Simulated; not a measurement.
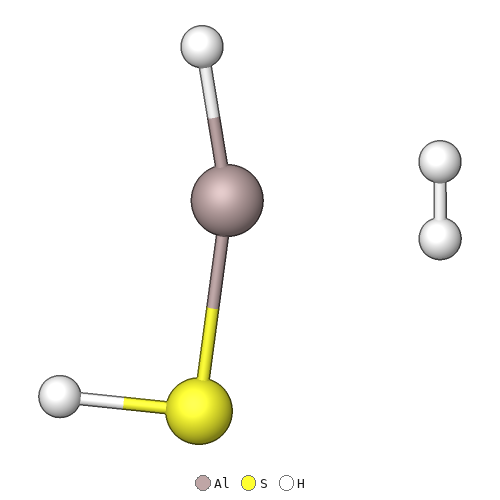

The species has charge +1 and is a spin singlet. Computed geometry: PBE0-D4/def2-TZVP optimisation. No frequency run is at hand to confirm it as a minimum. Properties computed with RKS PBE0-D4/def2-TZVPP.

What does the calculation give?

The species is AlH₄S⁺.
- HOMO energy (Kohn–Sham orbital): −13.59 eV
- LUMO energy (Kohn–Sham orbital): −7.10 eV
- HOMO–LUMO gap: 6.49 eV

Timing: the PBE0-D4/def2-TZVPP run behind this (6 atoms in its input) took 1.5 s of wall time on 2 threads of Arm Neoverse V1. The host was shared, so the time is rough. The program was a development build.
